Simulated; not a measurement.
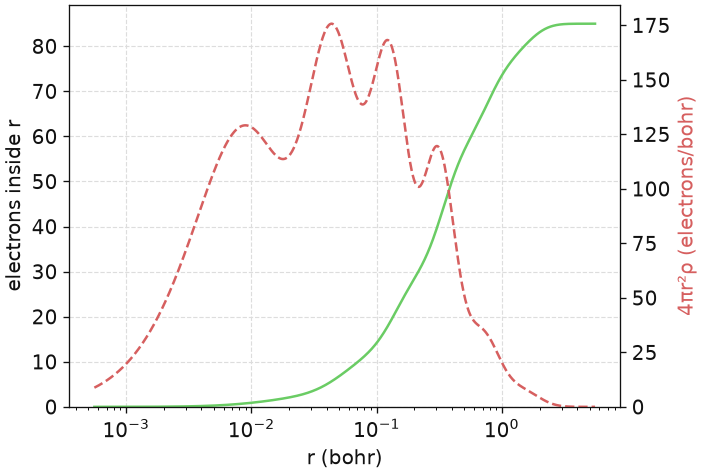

The Th⁵⁺ ion in the configuration [Xe] 4f14 5d10 6s2 6p5. Method: scalar-relativistic Kohn-Sham, PBE, spin-unpolarised, spherical densities, finite nucleus; computed with the in-house radial solver.

```
Z 90
configuration [Hg] 6p5
relativity scalar-relativistic
functional pbe,pbe
spin unpolarised
nucleus finite rms 5.7848 fm
c 137.035999084
```

The run was one of a batch (task.json lists them), launched with:
```bash
python run_ks.py task.json out
```

The plot shows the number of electrons inside radius r (solid) and the radial density 4πr²ρ (dashed).

Question: Read the plot.

Answer: The count levels off at 85 electrons. Half of them lie within 0.326 bohr, 90 % within 1.18 bohr and 99 % within 2.33 bohr. The radial density has minima at 0.0179, 0.0772 and 0.217 bohr, where the count stands at 1.8, 10.9 and 30.1; these part the shells that the density resolves.

The run behind this took 0.2 s of wall time on one thread (processor not recorded).
